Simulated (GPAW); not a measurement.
## SiPH$_{4}$F: property calculation

System: SiPH$_{4}$F, SMILES FP[SiH3].
Method: RPBE/dzp, RKS, dispersion TS, scalar-relativistic datasets (GPAW 26.7.0).

The geometry comes from this level: GFN2-xTB. Figures and captions count atoms from 1; the log counts them from 0 in places.

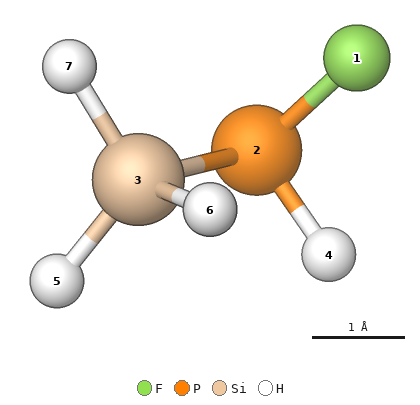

Fig. 1: The structure as given in the input (ball-and-stick view, seen at a tilt; atoms are numbered from 1 in the order of the input). Bond lengths as drawn: F–P 1.64 Å, H–P 1.40 Å, H–Si 1.46 Å and P–Si 2.26 Å.

Summary:

```json
{"quantity": "outcome", "value": "converged"}
{"quantity": "energy relative to the program's reference atoms", "value": "−26.5600 eV"}
{"quantity": "dispersion energy", "value": "−0.013527 hartree"}
{"quantity": "basis functions", "value": "59"}
{"quantity": "largest force", "value": "1.522 eV/Å"}
{"quantity": "HOMO", "value": "−5.95 eV"}
{"quantity": "LUMO", "value": "−1.57 eV"}
{"quantity": "dipole moment", "value": "1.43 D"}
{"quantity": "hardware", "value": "1 thread of Arm Neoverse V1, 24 GiB of memory available, shared host"}
{"quantity": "wall time", "value": "7.5 s"}
{"quantity": "peak memory", "value": "0.34 GiB"}
```

Notes:

Settings chosen away from the usual ones: smear set to methfessel-paxton; width set to 0.01; vacuum set to 2.5 (from 4.5).

The input (gs_sp.py):
```python
import numpy as np
from ase import Atoms
from ase.calculators.vdwcorrection import vdWTkatchenko09prl
from ase.units import Debye
from gpaw import GPAW
from gpaw.analyse.hirshfeld import HirshfeldPartitioning
from gpaw.analyse.vdwradii import vdWradii
from gpaw.mpi import world

atoms = Atoms('FPSiHHHH',
    positions=[[ -0.372400,  -1.711580,   1.302680],
               [ -0.059070,  -1.441710,  -0.288990],
               [  0.379470,   0.769400,  -0.112420],
               [ -1.412400,  -1.263380,  -0.608610],
               [  0.410150,   1.264290,  -1.488000],
               [ -0.633570,   1.482800,   0.667230],
               [  1.687820,   0.900200,   0.528110]])
atoms.center(vacuum=2.5)

calc = GPAW(mode='lcao',
            basis='dzp',
            h=0.18,
            xc='RPBE',
            occupations={'name': 'methfessel-paxton', 'width': 0.01},
            maxiter=60,
            poissonsolver={'name': 'fast'},
            legacy_gpaw=True,
            txt='-')
atoms.calc = vdWTkatchenko09prl(HirshfeldPartitioning(calc), vdWradii(atoms.get_chemical_symbols(), 'PBE', world=world))

energy = atoms.get_potential_energy()
print(f'Energy                  {energy:.5f} eV')
forces = atoms.get_forces()
print('Forces (eV/Ang)')
for symbol, f in zip(atoms.symbols, forces):
    print(f'{symbol:2} {f[0]:9.4f} {f[1]:9.4f} {f[2]:9.4f}')
dipole = calc.get_dipole_moment(atoms) / Debye
print(f'Dipole                  {np.linalg.norm(dipole):.3f} D')
homo, lumo = calc.get_homo_lumo()
print(f'HOMO: {homo:.3f} eV')
print(f'LUMO = {lumo:.3f} eV')
print(f'Gap = {lumo - homo:.3f} eV')
hirshfeld = HirshfeldPartitioning(calc)
charges = hirshfeld.get_charges()
volumes = hirshfeld.get_effective_volume_ratios()
for symbol, q, v in zip(atoms.symbols, charges, volumes):
    print(f'{symbol:2} charge {q:7.3f}  volume ratio {v:6.3f}')
```

Run as:
```bash
python3 gs_sp.py
```

What the program printed:
```
___ ___ ___ _ _ _
 |   |   |_  | | | |
 | | | | | . | | | |
 |__ |  _|___|_____|  26.7.0
 |___|_|

units:  Angstrom and eV
cores:  1
OpenMP: False

Versions:
  Python: 3.12.14
  ASE:    3.29.0
  Numpy:  2.5.5
  Scipy:  1.18.1
  Libxc:  7.0.0

        _gpaw.cpython-312-aarch64-linux-gnu.so

Input parameters:
  basis: dzp
  h: 0.18
  maxiter: 60
  mode: lcao
  occupations: {name: methfessel-paxton,
                width: 0.01}
  poissonsolver: {name: fast}
  xc: RPBE

System changes: positions, numbers, cell, pbc, initial_charges, initial_magmoms

Initialize ...

species:
  F:
    name:    Fluorine
    Z:       9.0
    valence: 7
    core:    2
    charge:  0.0  # [|e|]
    file:    F.RPBE.gz
    compensation charges:
      type: gauss
      rc: 0.20  # [Å]
      lmax: 2
    cutoffs:
      filter: 1.14  # [Å]
      core: 0.74  # [Å]
    projectors
    | kind |    occ | energy [eV] | rcut [Å] |
    |------|--------|-------------|----------|
    |   2s |  2.000 |     -29.979 |    0.635 |
    |   2p |  5.000 |     -11.057 |    0.635 |
    |    s |        |      -2.768 |    0.635 |
    |    p |        |      16.154 |    0.635 |
    |    d |        |       0.000 |    0.635 |

    LCAO basis set for F:
      Name: dzp
      File: F.dzp.basis.gz
      Number of radial functions: 5
      Number of spherical harmonics: 13
        l=0, rc=3.8594 Bohr: 2s-sz confined orbital
        l=1, rc=4.8750 Bohr: 2p-sz confined orbital
        l=0, rc=2.0156 Bohr: 2s-dz split-valence wave
        l=1, rc=2.6094 Bohr: 2p-dz split-valence wave
        l=2, rc=4.8750 Bohr: d-type Gaussian polarization
      Number of RI-basis functions 0

  P:
    name:    Phosphorus
    Z:       15.0
    valence: 5
    core:    10
    charge:  0.0  # [|e|]
    file:    P.RPBE.gz
    compensation charges:
      type: gauss
      rc: 0.30  # [Å]
      lmax: 2
    cutoffs:
      filter: 1.69  # [Å]
      core: 1.81  # [Å]
    projectors
    | kind |    occ | energy [eV] | rcut [Å] |
    |------|--------|-------------|----------|
    |   3s |  2.000 |     -13.955 |    0.953 |
    |   3p |  3.000 |      -5.495 |    0.953 |
    |    s |        |      13.257 |    0.953 |
    |    p |        |      21.717 |    0.953 |
    |    d |        |       0.000 |    0.953 |

    LCAO basis set for P:
      Name: dzp
      File: P.dzp.basis.gz
      Number of radial functions: 5
      Number of spherical harmonics: 13
        l=0, rc=6.0938 Bohr: 3s-sz confined orbital
        l=1, rc=7.7031 Bohr: 3p-sz confined orbital
        l=0, rc=3.4375 Bohr: 3s-dz split-valence wave
        l=1, rc=4.4688 Bohr: 3p-dz split-valence wave
        l=2, rc=7.7031 Bohr: d-type Gaussian polarization
      Number of RI-basis functions 0

  Si:
    name:    Silicon
    Z:       14.0
    valence: 4
    core:    10
    charge:  0.0  # [|e|]
    file:    Si.RPBE.gz
    compensation charges:
      type: gauss
      rc: 0.33  # [Å]
      lmax: 2
    cutoffs:
      filter: 1.86  # [Å]
      core: 2.06  # [Å]
    projectors
    | kind |    occ | energy [eV] | rcut [Å] |
    |------|--------|-------------|----------|
    |   3s |  2.000 |     -10.793 |    1.058 |
    |   3p |  2.000 |      -4.075 |    1.058 |
    |    s |        |      16.418 |    1.058 |
    |    p |        |      23.136 |    1.058 |
    |    d |        |       0.000 |    1.058 |

    LCAO basis set for Si:
      Name: dzp
      File: Si.dzp.basis.gz
      Number of radial functions: 5
      Number of spherical harmonics: 13
        l=0, rc=6.8594 Bohr: 3s-sz confined orbital
        l=1, rc=9.0625 Bohr: 3p-sz confined orbital
        l=0, rc=3.8906 Bohr: 3s-dz split-valence wave
        l=1, rc=5.2344 Bohr: 3p-dz split-valence wave
        l=2, rc=9.0625 Bohr: d-type Gaussian polarization
      Number of RI-basis functions 0

  H:
    name:    Hydrogen
    Z:       1.0
    valence: 1
    core:    0
    charge:  0.0  # [|e|]
    file:    H.RPBE.gz
    compensation charges:
      type: gauss
      rc: 0.15  # [Å]
      lmax: 2
    cutoffs:
      filter: 0.85  # [Å]
      core: 0.53  # [Å]
    projectors
    | kind |    occ | energy [eV] | rcut [Å] |
    |------|--------|-------------|----------|
    |   1s |  1.000 |      -6.572 |    0.476 |
    |    s |        |      20.639 |    0.476 |
    |    p |        |       0.000 |    0.476 |

    LCAO basis set for H:
      Name: dzp
      File: H.dzp.basis.gz
      Number of radial functions: 3
      Number of spherical harmonics: 5
        l=0, rc=6.4219 Bohr: 1s-sz confined orbital
        l=0, rc=3.6094 Bohr: 1s-dz split-valence wave
        l=1, rc=6.4219 Bohr: p-type Gaussian polarization
      Number of RI-basis functions 0

Reference energy: -19963.311854  # eV

Spin-paired calculation

Convergence criteria:
 Maximum [total energy] change in last 3 cyles: 0.0005 eV / valence electron
 Maximum integral of absolute [dens]ity change: 0.0001 electrons / valence electron
 Maximum integral of absolute [eigenst]ate change: 4e-08 eV^2 / valence electron
 Maximum number of scf [iter]ations: 60
 (Square brackets indicate name in SCF output, whereas a 'c' in
 the SCF output indicates the quantity has converged.)

Symmetries present (total): 1

  ( 1  0  0)
  ( 0  1  0)
  ( 0  0  1)

1 k-point (Gamma)
1 k-point in the irreducible part of the Brillouin zone
       k-points in crystal coordinates                weights
   0:     0.00000000    0.00000000    0.00000000          1/1

Wave functions: LCAO
  Diagonalizer: Serial LAPACK
  Atomic Correction: dense with blas
  Data-type: float

Occupation numbers: Methfessel-Paxton:
  width: 0.0100  # eV
  order: 0

Eigensolver
   LCAO using direct dense diagonalizer

Densities:
  Coarse grid: 44*44*44 grid
  Fine grid: 88*88*88 grid
  Total Charge: 0.000000

Density mixing:
  Method: separate
  Backend: msr1
  Linear mixing parameter: 0.05
  old densities: 10
  Width of damping distribution: 1.1
  Damping of long wavelength oscillations: 1  # (no daming)

Hamiltonian:
  XC and Coulomb potentials evaluated on a 88*88*88 grid
  Using the RPBE Exchange-Correlation functional
  Interpolation: tri-quintic (5. degree polynomial)
  Poisson solver: FastPoissonSolver using
    Stencil: 6*3+1=19 point O(h^6) finite-difference Laplacian
    FFT axes: []
    FST axes: [np.int64(0), np.int64(1), np.int64(2)]

XC parameters: RPBE with 2 nearest neighbor stencil

Memory estimate:
  Process memory now: 188.98 MiB
  Calculator: 60.98 MiB
    Density: 36.80 MiB
      Arrays: 16.29 MiB
      Localized functions: 8.38 MiB
      Mixer: 12.13 MiB
    Hamiltonian: 11.29 MiB
      Arrays: 10.65 MiB
      XC: 0.00 MiB
      Poisson: 0.00 MiB
      vbar: 0.64 MiB
    Wavefunctions: 12.88 MiB
      C [qnM]: 0.01 MiB
      S, T [2 x qmm]: 0.05 MiB
      P [aqMi]: 0.00 MiB
      BasisFunctions: 12.82 MiB
      Eigensolver: 0.00 MiB

Total number of cores used: 1

Number of atoms: 7
Number of atomic orbitals: 59
Number of bands in calculation: 16
Number of valence electrons: 20
Bands to converge: occupied

... initialized

Initializing position-dependent things.

Density initialized from atomic densities
      .-------------------.
     /|                   |
    / |                   |
   /  |                   |
  /   |                   |
 *    |                   |
 |    |      H    H       |
 |    |    F   Si         |
 |    |        H          |
 |    |  H  P             |
 |    .-------------------.
 |   /                   /
 |  /                   /
 | /                   /
 |/                   /
 *-------------------*

Atomic positions and initial magnetic moments

Positions:
   0 F      3.540000    2.500000    5.290680    ( 0.0000,  0.0000,  0.0000)
   1 P      3.853330    2.769870    3.699010    ( 0.0000,  0.0000,  0.0000)
   2 Si     4.291870    4.980980    3.875580    ( 0.0000,  0.0000,  0.0000)
   3 H      2.500000    2.948200    3.379390    ( 0.0000,  0.0000,  0.0000)
   4 H      4.322550    5.475870    2.500000    ( 0.0000,  0.0000,  0.0000)
   5 H      3.278830    5.694380    4.655230    ( 0.0000,  0.0000,  0.0000)
   6 H      5.600220    5.111780    4.516110    ( 0.0000,  0.0000,  0.0000)

Unit cell:
           periodic     x           y           z      points  spacing
  1. axis:    no     8.100220    0.000000    0.000000    44     0.1841
  2. axis:    no     0.000000    8.194380    0.000000    44     0.1862
  3. axis:    no     0.000000    0.000000    7.790680    44     0.1771

  Lengths:   8.100220   8.194380   7.790680
  Angles:   90.000000  90.000000  90.000000

Effective grid spacing dv^(1/3) = 0.1824

iter:   1 00:00:01   -27.404101        c
iter:   2 00:00:01   -27.208832        c -0.75
iter:   3 00:00:02   -26.197679        c -0.78
iter:   4 00:00:02   -26.192372        c -1.62
iter:   5 00:00:02   -26.192068c       c -2.15
iter:   6 00:00:03   -26.191919c       c -2.57
iter:   7 00:00:03   -26.191883c       c -3.16
iter:   8 00:00:03   -26.191880c       c -3.66
iter:   9 00:00:04   -26.191880c       c -4.34c

Converged after 9 iterations.

Dipole moment: (-0.016229, 0.179414, -0.238293) |e|*Ang

Energy contributions relative to reference atoms: (reference = -19963.311854)

Kinetic:        +37.565918
Potential:      -37.084538
External:        +0.000000
XC:             -26.864795
Entropy (-ST):   +0.000000
Local:           +0.191535
SIC:             +0.000000
--------------------------
Free energy:    -26.191880
Extrapolated:   -26.191880

 Band  Eigenvalues  Occupancy
    0    -29.37244    2.00000
    1    -15.91909    2.00000
    2    -13.23495    2.00000
    3    -11.19032    2.00000
    4    -10.15255    2.00000
    5     -9.94560    2.00000
    6     -8.77198    2.00000
    7     -8.73545    2.00000
    8     -7.59075    2.00000
    9     -5.94845    2.00000
   10     -1.56936    0.00000
   11     -0.12757    0.00000
   12      0.38260    0.00000
   13      0.98659    0.00000
   14      1.50528    0.00000
   15      2.27611    0.00000

Fermi level: -4.43478

Gap: 4.379 eV
Transition (v -> c):
  (s=0, k=0, n=9, [0.00, 0.00, 0.00]) -> (s=0, k=0, n=10, [0.00, 0.00, 0.00])
No difference between direct/indirect transitions

Forces in eV/Ang:
  0 F     0.06741   -0.38195    1.30505
  1 P     0.92873   -0.51115   -0.66314
  2 Si   -0.25168   -0.35299   -0.06005
  3 H    -1.00778    0.30036   -0.59965
  4 H     0.09848    0.40091   -0.77938
  5 H    -0.51879    0.43324    0.42968
  6 H     0.73212    0.12565    0.31546

vdWTkatchenko09prl
vdW correction: -0.3680836228017895
Energy:         -26.559964118895376

Forces in eV/Ang:
  0 F     0.04837   -0.31663    1.26359
  1 P     0.85175   -1.01493   -0.74836
  2 Si   -0.20594    0.11507    0.00276
  3 H    -0.93508    0.35656   -0.53466
  4 H     0.09287    0.36764   -0.73268
  5 H    -0.48779    0.39816    0.40345
  6 H     0.68430    0.10817    0.29386
Energy                  -26.55996 eV
Forces (eV/Ang)
F     0.0484   -0.3166    1.2636
P     0.8517   -1.0149   -0.7484
Si   -0.2059    0.1151    0.0028
H    -0.9351    0.3566   -0.5347
H     0.0929    0.3676   -0.7327
H    -0.4878    0.3982    0.4034
H     0.6843    0.1082    0.2939
Dipole                  1.435 D
HOMO: -5.948 eV
LUMO = -1.569 eV
Gap = 4.379 eV
F  charge  -0.172  volume ratio  1.016
P  charge   0.145  volume ratio  0.911
Si charge   0.253  volume ratio  0.821
H  charge  -0.023  volume ratio  0.753
H  charge  -0.069  volume ratio  0.757
H  charge  -0.068  volume ratio  0.760
H  charge  -0.068  volume ratio  0.756
```

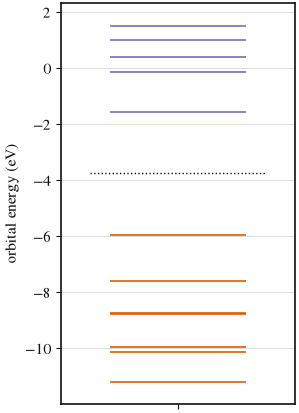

Fig. 2: Orbital energies near the frontier; the dotted line parts filled from empty levels, and levels within 0.02 eV of each other stand side by side. Highest filled −5.95 eV, lowest empty −1.57 eV, 4.38 eV apart.

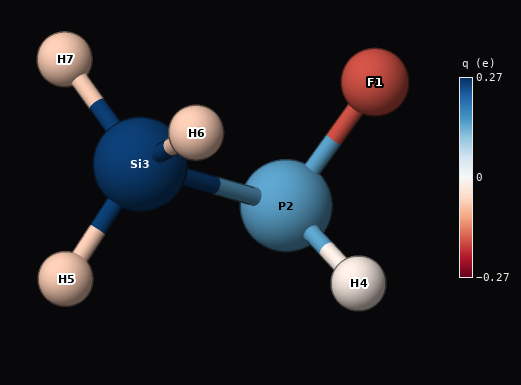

Fig. 3: Hirshfeld charges, as the colour of each atom (ball-and-stick view, seen at a tilt; atoms are numbered from 1 in the order of the input). By element: F −0.17, P +0.14, Si +0.25 and H −0.07 to −0.02 e.
